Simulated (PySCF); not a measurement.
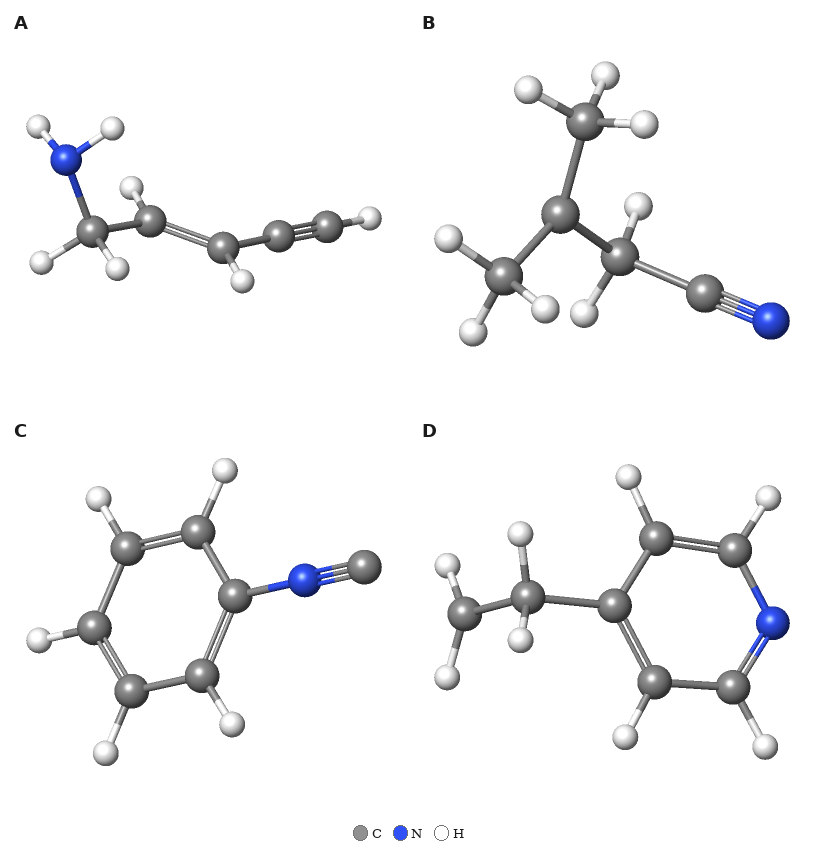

The picture comes from a calculation with PySCF.

```xyz
13
charge 0, multiplicity 1
C     3.9827   -0.0950   -0.2595
N     2.8065   -0.1140   -0.2541
C     1.4293   -0.1382   -0.2477
C     0.7588   -1.3667   -0.2186
C    -0.6322   -1.3845   -0.2123
C    -1.3517   -0.1898   -0.2348
C    -0.6771    1.0308   -0.2637
C     0.7135    1.0645   -0.2703
H     1.3382   -2.2911   -0.2016
H    -1.1580   -2.3416   -0.1898
H    -2.4436   -0.2100   -0.2297
H    -1.2382    1.9677   -0.2812
H     1.2581    2.0097   -0.2926
```

Which panel shows the molecule in this file?

Answer. C. The file holds C7H5N, `[C-]#[N+]c1ccccc1`.

Timing: 4 timed runs behind this (inputs of 13 to 16 atoms) took 20 s to 2 min of wall time each, on one thread (processor not recorded).
